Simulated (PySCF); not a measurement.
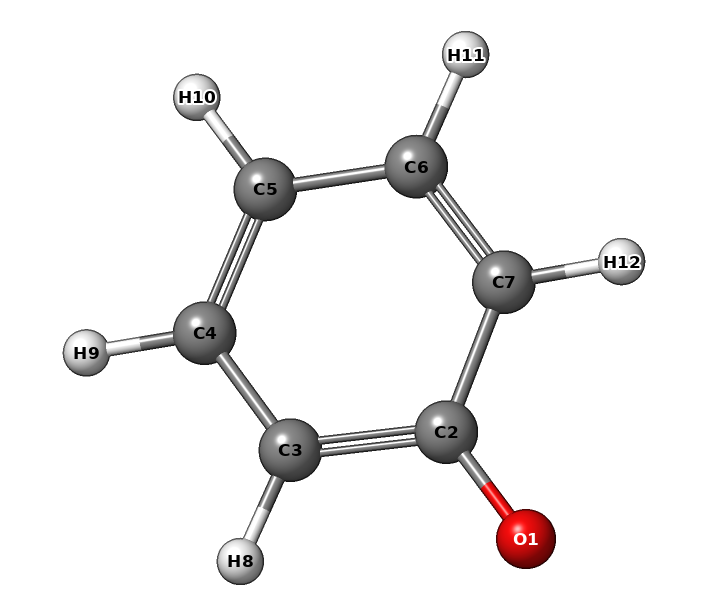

Charge −1, singlet. The computed structure is the end point of a GFN2-xTB optimisation. No frequency run is at hand to confirm it as a minimum. Method: delta-SCF UKS SCAN, pcX-2 on the ionised atom, pcseg-1 elsewhere, spin-free X2C (PySCF 2.14.0).

Give the core-electron binding energies (to vacuum) of O1 1s, C2 1s, C3 1s, C4 1s, C5 1s.

| atom | level | binding energy (eV) |
| --- | --- | --- |
| O1 | 1s | 530.0 |
| C2 | 1s | 286.2 |
| C3 | 1s | 284.3 |
| C4 | 1s | 285.3 |
| C5 | 1s | 284.7 |

Time and hardware: the PySCF run behind this (12 atoms in its input) took 67 s on one thread (processor not recorded).
